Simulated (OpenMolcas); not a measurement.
# Property calculation, with input and output: CHF₂N (part 1 of 2)

CHF₂N, SMILES N=C(F)F, computed with HF/ANO-L-VDZ, RHF (OpenMolcas 26.06).

The geometry comes from this level: GFN2-xTB.

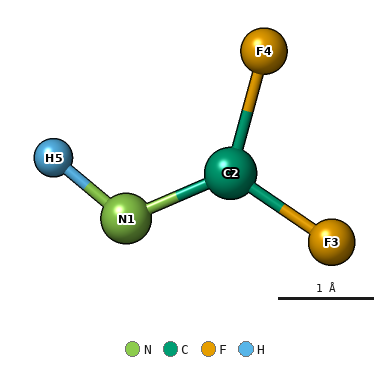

Figure 1. The structure (ball-and-stick view, seen at a tilt; atoms are numbered from 1 in the order of the input). Bond lengths as drawn: C–F 1.31 to 1.34 Å, C–N 1.23 Å and H–N 1.01 Å.

## Input
```
* CHF2N Hartree-Fock
>>> EXPORT MOLCAS_PRINT=2

&GATEWAY
 Coord
 5
 angstrom
 N        0.097160       0.958450       0.084410
 C        0.095300      -0.264940       0.155700
 F        0.707370      -0.932480       1.096540
 F       -0.493900      -1.148890      -0.657270
 H       -0.405920       1.387850      -0.679380
 Basis
 ANO-L-VDZ
 Group
 NoSym

&SEWARD
 Medium

&SCF
 PrOrbitals
 1

&LOCALISATION
 Boys
```

Run on 1 thread of Arm Neoverse V2, 24 GiB of memory available, shared host.

Run as:
```bash
export MOLCAS_MEM=800
pymolcas calc.input > calc.log
```

## Log
```
--- Start Module: gateway ---

                                              &GATEWAY

                       available to each process: 800 MB of memory, 1 thread

++    Symmetry information:
      ---------------------

                    Character Table for C1

                             E
                    a        1  x, y, xy, Rz, z, xz, Ry, yz, Rx, I
--

++    Basis set information:
      ----------------------

      Basis set label: N.ANO-L...3S2P.

      Electronic valence basis set:
      ------------------
      Associated Effective Charge   7.000000 au
      Associated Actual Charge      7.000000 au
      Nuclear Model: Point charge

      Shell  nPrim  nBasis  Cartesian Spherical Contaminant
         s      14       3        X
         p       9       2        X

      Basis set label: C.ANO-L...3S2P.

      Electronic valence basis set:
      ------------------
      Associated Effective Charge   6.000000 au
      Associated Actual Charge      6.000000 au
      Nuclear Model: Point charge

      Shell  nPrim  nBasis  Cartesian Spherical Contaminant
         s      14       3        X
         p       9       2        X

      Basis set label: F.ANO-L...3S2P.

      Electronic valence basis set:
      ------------------
      Associated Effective Charge   9.000000 au
      Associated Actual Charge      9.000000 au
      Nuclear Model: Point charge

      Shell  nPrim  nBasis  Cartesian Spherical Contaminant
         s      14       3        X
         p       9       2        X

      Basis set label: H.ANO-L...2S.

      Electronic valence basis set:
      ------------------
      Associated Effective Charge   1.000000 au
      Associated Actual Charge      1.000000 au
      Nuclear Model: Point charge

      Shell  nPrim  nBasis  Cartesian Spherical Contaminant
         s       8       2        X
--

++    Molecular structure info:
      -------------------------

                    ************************************************
                    **** Cartesian Coordinates / bohr, angstrom ****
                    ************************************************

     Center  Label                x              y              z                     x              y              z
        1      N1               0.183606       1.811208       0.159512              0.097160       0.958450       0.084410
        2      C2               0.180091      -0.500664       0.294230              0.095300      -0.264940       0.155700
        3      F3               1.336736      -1.762132       2.072160              0.707370      -0.932480       1.096540
        4      F4              -0.933336      -2.171087      -1.242060             -0.493900      -1.148890      -0.657270
        5      H5              -0.767078       2.622656      -1.283842             -0.405920       1.387850      -0.679380

                    ***************************************
                    *    InterNuclear Distances / bohr    *
                    ***************************************

               1 N1            2 C2            3 F3            4 F4            5 H5
    1 N1       0.000000
    2 C2       2.315797        0.000000
    3 F3       4.213869        2.467825        0.000000
    4 F4       4.366994        2.527889        4.037886        0.000000
    5 H5       1.909324        3.625268        5.908904        4.796808        0.000000

                    *******************************************
                    *    InterNuclear Distances / angstrom    *
                    *******************************************

               1 N1            2 C2            3 F3            4 F4            5 H5
    1 N1       0.000000
    2 C2       1.225467        0.000000
    3 F3       2.229883        1.305917        0.000000
    4 F4       2.310914        1.337701        2.136757        0.000000
    5 H5       1.010371        1.918409        3.126857        2.538362        0.000000

                    **************************************
                    *    Valence Bond Angles / degree    *
                    **************************************
                          Atom centers                 Phi
                      2 C2       1 N1       5 H5       117.87
                      1 N1       2 C2       3 F3       123.47
                      1 N1       2 C2       4 F4       128.68
                      3 F3       2 C2       4 F4       107.85

           ***************************************************************
           *              Valence Dihedral Angles / degree               *
           ***************************************************************
                    Atom centers                       Phi1     Phi2     Theta
           3 F3       2 C2       1 N1       5 H5        123.47   117.87  -179.92
           4 F4       2 C2       1 N1       5 H5        128.68   117.87     0.07
--

            Nuclear Potential Energy            119.53728984 au

--- Stop Module: gateway /rc=_RC_ALL_IS_WELL_ ---

--- Start Module: seward ---

                                              &SEWARD

                       available to each process: 800 MB of memory, 1 thread

               SEWARD will generate:
                  Multipole Moment integrals up to order  2
                  Kinetic Energy integrals
                  Nuclear Attraction integrals (point charge)
                  One-Electron Hamiltonian integrals
                  Velocity integrals
                  Orbital angular momentum around (  0.1788  -0.8111   0.3114 )
                  Velocity quadrupole around (  0.1788  -0.8111   0.3114 )
                  Cholesky decomposed two-electron repulsion integrals
                   - CD Threshold:   1.00E-06

                   Integrals are discarded if absolute value <: 1.00E-40
                   Integral cutoff threshold is set to       <: 1.00E-40

            Nuclear Potential Energy            119.53728984 au

      Basis set specifications :
      Symmetry species         a
      Basis functions           38

--- Stop Module: seward /rc=_RC_ALL_IS_WELL_ ---
--- Module seward spent 1 second ---

--- Start Module: scf ---

                                                &SCF

                       available to each process: 800 MB of memory, 1 thread

++    Input section:
      --------------

      Header of the integral files:

      Cartesian coordinates in angstrom:
      -----------------------------------------------------
      No.  Label        X            Y            Z
      -----------------------------------------------------
       1   N1         0.09716000   0.95845000   0.08441000
       2   C2         0.09530000  -0.26494000   0.15570000
       3   F3         0.70737000  -0.93248000   1.09654000
       4   F4        -0.49390000  -1.14889000  -0.65727000
       5   H5        -0.40592000   1.38785000  -0.67938000
      -----------------------------------------------------
      Nuclear repulsion energy =  119.53728984
--

++    Orbital specifications:
      -----------------------

      Symmetry species               1
                                     a
      Frozen orbitals                0
      Occupied orbitals             16
      Secondary orbitals            22
      Deleted orbitals               0
      Total number of orbitals      38
      Number of basis functions     38
--

      Molecular charge                           0.000

++    Optimization specifications:
      ----------------------------

      SCF Algorithm: LK-Cholesky
      LK screening threshold:                     4.50E-02
      Local-Exchange (LK) algorithm.
       - the density matrix is decomposed
      The actual AO density is used
      Number of density matrices in core                 5
      Maximum number of NDDO SCF iterations            400
      Maximum number of HF SCF iterations              400
      Threshold for SCF energy change             1.00E-09
      Threshold for density matrix                1.00E-04
      Threshold for Fock matrix                   1.50E-04
      Threshold for linear dependence             1.00E-09
      Threshold at which DIIS is turned on        1.50E-01
      Maximum depth in the DIIS procedure                5
      Maximum depth in the BFGS Hessian update          30
      Threshold at which QNR/C2DIIS is turned on  7.50E-02
      Threshold for Norm(delta) (QNR/C2DIIS)      1.00E-03
      All orbitals punched on: SCFORB
--

      Input vectors read from INPORB
      Orbital file label: *Guess orbitals

++ Convergence information
                                   SCF        iterations: Energy and convergence statistics

Iter     Tot. SCF        One-elec.       Two-elec.     Energy      Max Dij or  Max Fij      DNorm      TNorm      AccCon     Time
         Energy          Energy          Energy        Change      Delta Norm                                                in Sec.
   1  -291.151197387  -637.154371022   226.465883795   0.00E+00    3.80E-01*   1.35E-01*    7.94E+00   8.45E+01   None         0.
   2  -291.622271588  -639.583898625   228.424337197  -4.71E-01*   2.02E-01*   1.16E-01*    8.34E+00   8.51E+01   EDIIS        0.
   3  -291.682964555  -640.618364944   229.398110549  -6.07E-02*   1.17E-01*   3.98E-02*    8.17E+00   8.51E+01   EDIIS        0.
   4  -291.698498731  -639.407698556   228.171909986  -1.55E-02*   1.70E-02*   1.77E-02*    8.30E+00   8.50E+01   c2DIIS       0.
   5  -291.707548735  -639.974065564   228.729226990  -9.05E-03*   8.41E-03*   3.68E-03*    8.25E+00   8.51E+01   QNRc2DIIS    0.
   6  -291.707709314  -639.974501796   228.729502643  -1.61E-04*   8.26E-03*   1.67E-03*    8.25E+00   8.51E+01   QNRc2DIIS    0.
   7  -291.707757811  -639.975362064   228.730314414  -4.85E-05*   1.30E-03*   6.91E-04*    8.25E+00   8.51E+01   QNRc2DIIS    0.
   8  -291.707763251  -639.985484306   228.740431216  -5.44E-06*   5.00E-04    1.37E-04     8.25E+00   8.51E+01   QNRc2DIIS    0.
   9  -291.707763734  -639.983163082   228.738109508  -4.83E-07*   1.83E-04    3.47E-05     8.25E+00   8.51E+01   QNRc2DIIS    0.
  10  -291.707763775  -639.984568794   228.739515179  -4.12E-08*   3.34E-05    1.10E-05     8.25E+00   8.51E+01   QNRc2DIIS    0.
  11  -291.707763777  -639.984555286   228.739501670  -1.90E-09*   1.27E-05    5.75E-06     8.25E+00   8.51E+01   QNRc2DIIS    0.
  12  -291.707763777  -639.984508601   228.739454984  -5.08E-10    2.56E-06    8.53E-07     8.25E+00   8.51E+01   QNRc2DIIS    0.

       Convergence after  12 Iterations
--

 *****************************************************************************************************************************
 *                                             SCF/KS-DFT Program, Final results                                             *
 *                                                       Final Results                                                       *
 *****************************************************************************************************************************

::    Total SCF energy                               -291.7077637773
      One-electron energy                            -639.9845086009
      Two-electron energy                             228.7394549839
      Nuclear repulsion energy                        119.5372898397
      Kinetic energy (interpolated)                   292.4635178823
      Virial theorem                                    0.9974159030
      Total spin, S(S+1)                                0.0000000000
      Total spin, S                                     0.0000000000
      Max non-diagonal density matrix element           0.0000015512
      Max non-diagonal Fock matrix element              0.0000004237

      All orbitals with orbital energies smaller than  E(LUMO)+0.5 are printed

++    Molecular orbitals:
      -------------------

      Title: SCF orbitals

      Molecular orbitals for symmetry species 1: a

          Orbital            1         2         3         4         5         6         7         8         9        10
          Energy          -26.3683  -26.3628  -15.6250  -11.5280   -1.7645   -1.6847   -1.3251   -0.9409   -0.8565   -0.8131
          Occ. No.          2.0000    2.0000    2.0000    2.0000    2.0000    2.0000    2.0000    2.0000    2.0000    2.0000

        1 N1     1s        -0.0001    0.0001    1.0000   -0.0001    0.0011    0.0009   -0.0420   -0.0079    0.0071   -0.0003
        2 N1     2s        -0.0003    0.0004    0.0022    0.0027    0.0839    0.0047    0.5833    0.2148    0.1144   -0.0095
        3 N1     3s        -0.0001    0.0002   -0.0008    0.0013    0.0130    0.0002   -0.0585   -0.0099    0.0169   -0.0009
        4 N1     2px       -0.0001   -0.0001   -0.0002    0.0001    0.0004   -0.0013   -0.0312   -0.0506   -0.1330    0.1203
        5 N1     3px       -0.0001   -0.0001    0.0009    0.0002    0.0042    0.0019    0.0269    0.0206    0.0350   -0.0116
        6 N1     2py        0.0001   -0.0001   -0.0015   -0.0017   -0.0414   -0.0094   -0.1545    0.1084    0.1518   -0.0127
        7 N1     3py        0.0001   -0.0001    0.0009   -0.0005   -0.0049   -0.0088    0.0738   -0.0218   -0.0821    0.0027
        8 N1     2pz       -0.0002   -0.0001   -0.0003    0.0002    0.0031   -0.0014   -0.0364   -0.0808   -0.2044   -0.0791
        9 N1     3pz       -0.0002   -0.0001    0.0013    0.0003    0.0064    0.0033    0.0350    0.0315    0.0563    0.0068
       10 C2     1s         0.0002   -0.0002   -0.0000    0.9996   -0.0478   -0.0037   -0.0368    0.0205   -0.0061   -0.0000
       11 C2     2s         0.0010   -0.0009   -0.0005   -0.0009    0.1455   -0.0195    0.3146   -0.3953   -0.1091    0.0051
       12 C2     3s         0.0005   -0.0004   -0.0001   -0.0025   -0.0844   -0.0128   -0.0562    0.0760   -0.0180   -0.0002
       13 C2     2px        0.0001    0.0001   -0.0003    0.0000    0.0051   -0.0718   -0.0200   -0.0274   -0.1698    0.2432
       14 C2     3px        0.0001    0.0002   -0.0004   -0.0001   -0.0055    0.0368   -0.0059    0.0047    0.0505   -0.0873
       15 C2     2py        0.0003   -0.0002   -0.0009   -0.0019   -0.0957   -0.0163    0.2206    0.1948   -0.2163   -0.0052
       16 C2     3py        0.0003   -0.0002   -0.0007   -0.0003    0.0246    0.0011   -0.1217   -0.0690    0.0891    0.0012
       17 C2     2pz        0.0001    0.0002   -0.0004    0.0002    0.0133   -0.1046   -0.0428   -0.0520   -0.2364   -0.1746
       18 C2     3pz        0.0002    0.0003   -0.0006   -0.0001   -0.0096    0.0540   -0.0013    0.0111    0.0688    0.0628
       19 F3     1s        -0.0026   -1.0000    0.0000   -0.0001   -0.0062    0.0038   -0.0008    0.0172    0.0083    0.0003
       20 F3     2s        -0.0001   -0.0002    0.0001    0.0002    0.6333   -0.6364   -0.1498    0.3687    0.1376    0.0052
       21 F3     3s        -0.0000    0.0004    0.0001   -0.0002    0.0031   -0.0061    0.0011    0.0378    0.0197    0.0006
       22 F3     2px       -0.0000    0.0003    0.0000   -0.0001   -0.0528    0.0344   -0.0082    0.2394   -0.0196    0.4951
       23 F3     3px       -0.0000   -0.0005    0.0000    0.0002    0.0090   -0.0043   -0.0009   -0.0201   -0.0063   -0.0024
       24 F3     2py       -0.0001   -0.0003    0.0001    0.0002    0.0491   -0.0416    0.0541   -0.1509   -0.4658   -0.0206
       25 F3     3py       -0.0001    0.0005    0.0002   -0.0001   -0.0046    0.0116   -0.0026    0.0134    0.0156    0.0005
       26 F3     2pz       -0.0000    0.0005    0.0000   -0.0002   -0.0806    0.0531   -0.0153    0.3612   -0.0003   -0.3219
       27 F3     3pz       -0.0000   -0.0008    0.0000    0.0003    0.0136   -0.0071   -0.0012   -0.0304   -0.0101    0.0011
       28 F4     1s         1.0000   -0.0026   -0.0000   -0.0001   -0.0054   -0.0031   -0.0028    0.0126   -0.0141   -0.0002
       29 F4     2s         0.0002    0.0001   -0.0003    0.0002    0.5763    0.7054   -0.1656    0.2920   -0.2518   -0.0035
       30 F4     3s        -0.0004    0.0000   -0.0002   -0.0001    0.0040    0.0108   -0.0066    0.0252   -0.0313   -0.0002
       31 F4     2px        0.0003   -0.0000   -0.0000    0.0001    0.0440    0.0343    0.0063   -0.2168    0.1991    0.4825
       32 F4     3px       -0.0004   -0.0001   -0.0000   -0.0001   -0.0067   -0.0017    0.0006    0.0128   -0.0110    0.0008
       33 F4     2py        0.0004    0.0001    0.0001    0.0003    0.0613    0.0612    0.0560   -0.1633    0.2712   -0.0016
       34 F4     3py       -0.0007    0.0001    0.0003   -0.0001   -0.0034   -0.0072   -0.0024    0.0118   -0.0217   -0.0001
       35 F4     2pz        0.0004   -0.0000   -0.0000    0.0001    0.0610    0.0467    0.0059   -0.3089    0.2765   -0.3330
       36 F4     3pz       -0.0006   -0.0001   -0.0000   -0.0002   -0.0097   -0.0020    0.0010    0.0181   -0.0149   -0.0007
       37 H5     1s        -0.0003    0.0000    0.0010    0.0005    0.0147    0.0175    0.1439    0.1576    0.2332   -0.0064
       38 H5     2s        -0.0002    0.0001    0.0006    0.0006    0.0078    0.0118   -0.0104   -0.0244   -0.0298    0.0015

          Orbital           11        12        13        14        15        16        17        18        19        20
          Energy           -0.8125   -0.7235   -0.7190   -0.6962   -0.5192   -0.5135    0.0924    0.1239    0.1959    0.2554
          Occ. No.          2.0000    2.0000    2.0000    2.0000    2.0000    2.0000    0.0000    0.0000    0.0000    0.0000
```

Cost: the OpenMolcas run behind this (5 atoms in its input) took 2.6 s on one thread of Arm Neoverse V2. The machine was shared with other jobs, which can slow a run.
